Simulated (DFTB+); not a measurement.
# singlet [C4H7]+ at DFTB2-D4

We compute energy and gradient of singlet [C4H7]+. 

Program for the calculation: DFTB+ 25.1.

4 further runs of the same task are left out: 4 set aside as unsound or not needed.

### Step 1. The molecule

[C4H7]+ has 11 atoms, charge +1, and is taken as a singlet. As SMILES of the parent species, `[CH2]/C=C/C`. The shape is that of a GFN2-xTB optimisation. This is one conformer, not always the lowest. That shape belongs to the parent species and isn't relaxed for this state.

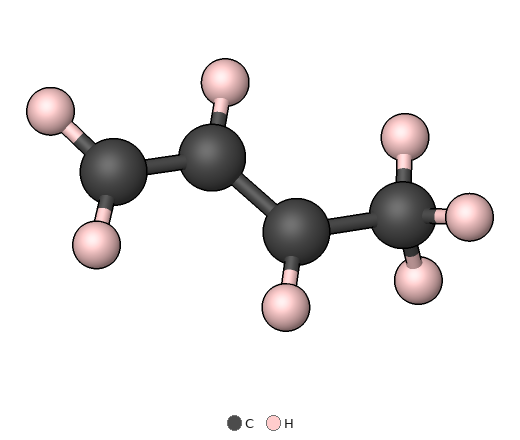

Viewed from a chosen angle; carbon dark grey, hydrogen pink.

### Step 2. Energy and gradient at DFTB2-D4

dftb_in.hsd

```
Geometry = GenFormat {
  11 C
  C H
     1  1     -1.396780      1.477580     -0.349770
     2  1     -0.211370      0.805290     -0.215920
     3  1     -0.098820     -0.518510      0.147020
     4  1      1.191950     -1.233050      0.290450
     5  2     -2.336330      0.985060     -0.170240
     6  2     -1.428600      2.512890     -0.634340
     7  2      0.707030      1.349340     -0.406230
     8  2     -0.996670     -1.086670      0.345090
     9  2      1.310090     -1.613290      1.307950
    10  2      1.228130     -2.098340     -0.375260
    11  2      2.031380     -0.580300      0.061240
}
Hamiltonian = DFTB {
  SCC = Yes
  SlaterKosterFiles = Type2FileNames {
    Prefix = "slakos/"
    Separator = ""
    Suffix = ".spl"
    LowerCaseTypeName = Yes
  }
  MaxAngularMomentum = {
    C = "p"
    H = "s"
  }
  Charge = 1
  SCCTolerance = 1e-08
  MaxSCCIterations = 300
  Filling = Fermi {
    Temperature [Kelvin] = 300
  }
  SpinPolarisation = Colinear {
    UnpairedElectrons = 0
  }
  SpinConstants = {
    ShellResolvedSpin = No
    C = -0.023
    H = -0.072
  }
  Dispersion = DftD4 {
    s6 = 1.0
    s8 = 1.2916225
    s9 = 0.0
    a1 = 0.5965326
    a2 = 4.8778602
  }
}
Analysis = {
  PrintForces = Yes
}
Options = {
  WriteResultsTag = Yes
}
InputVersion = 25.1
```

Launch:

```bash
dftb+ > run.log
```

Standard output:

```text
|  DFTB+ development version (commit: a23bfb2)

Reading input file 'dftb_in.hsd'
Parser version: 14

--------------------------------------------------------------------------------
Reading SK-files:
./slakos/cc.spl
./slakos/ch.spl
./slakos/hh.spl
Done.

Processed input in HSD format written to 'dftb_pin.hsd'

[... 2 lines left out ...]
WARNING!
-> Dipole printed for a charged system : origin dependent quantity
[... 36 lines left out ...]
 iSCC Total electronic   Diff electronic      SCC error
    1   -0.93374678E+01    0.00000000E+00    0.56422709E+00
    2   -0.93250027E+01   -0.93374678E+01    0.19148421E+00
    3   -0.93461763E+01    0.12465134E-01    0.87605572E-01
[... 10 lines of this table left out ...]
   14   -0.93505581E+01   -0.53290705E-14    0.98218018E-08

Total Energy:                       -9.1473463897 H         -248.9120 eV
Extrapolated to 0K:                 -9.1473463897 H         -248.9120 eV
Total Mermin free energy:           -9.1473463897 H         -248.9120 eV
Force related energy:               -9.1473463897 H         -248.9120 eV

--------------------------------------------------------------------------------
--------------------------------------------------------------------------------
SCC                                    +       0.01 ( 81.8%)       0.02 ( 90.9%)
--------------------------------------------------------------------------------
Missing                                +       0.00 ( 18.2%)       0.00 (  9.1%)
Total                                  =       0.01 (100.0%)       0.02 (100.0%)
--------------------------------------------------------------------------------
```

detailed.out:

```text
Fermi distribution function

Calculation with static geometry

********************************************************************************
 iSCC Total electronic   Diff electronic      SCC error
   14   -0.93505581E+01   -0.53290705E-14    0.98218018E-08
********************************************************************************

 Total charge:     1.00000000

 Atomic gross charges (e)
 Atom           Charge
    1       0.08769710
    2      -0.07599419
    3       0.19494353
    4      -0.19984058
    5       0.13375102
    6       0.15145642
    7       0.13627065
    8       0.12248447
    9       0.16695963
   10       0.16595125
   11       0.11632068

[... 128 lines left out ...]
Band energy:                        -7.2552195194 H         -197.4246 eV
[... 9 lines left out ...]
Repulsive energy:                    0.2054932963 H            5.5918 eV
[... 1 line left out ...]
Total energy:                       -9.1473463897 H         -248.9120 eV
[... 2 lines left out ...]
Force related energy:               -9.1473463897 H         -248.9120 eV
[... 1 line left out ...]
Non-constrained calculation

SCC converged

Total Forces
    1      0.003282308092     -0.010997965586      0.003023350534
    2      0.004352297703      0.025652091196     -0.007300826245
    3      0.029162778666     -0.037788176394      0.009479184152
[... 7 lines of this table left out ...]
   11      0.004656174875      0.002532936519     -0.000828891613

Maximal derivative component:        0.377882E-01 au

Warning: dipole moment is not defined absolutely!
Dipole moment:   -0.49066346    0.17340009   -0.02335415 au
Dipole moment:   -1.24714221    0.44073911   -0.05936035 Debye
```

Wall time 0.06 s (1 thread of AMD EPYC 9R45 (Zen 5), shared host).

### Step 3. Results

Level: DFTB2-D4.

| quantity | value |
| --- | --- |
| total energy | -9.14735 Eh |
| HOMO energy | -14.47 eV |
| LUMO energy | -11.34 eV |
| HOMO–LUMO gap | 3.13 eV |
| dispersion energy | -5.99 kJ/mol |
| largest force on an atom | 2.502 eV/Å |

In words: Mulliken charges run from -0.20 on C4 to +0.19 on C3.
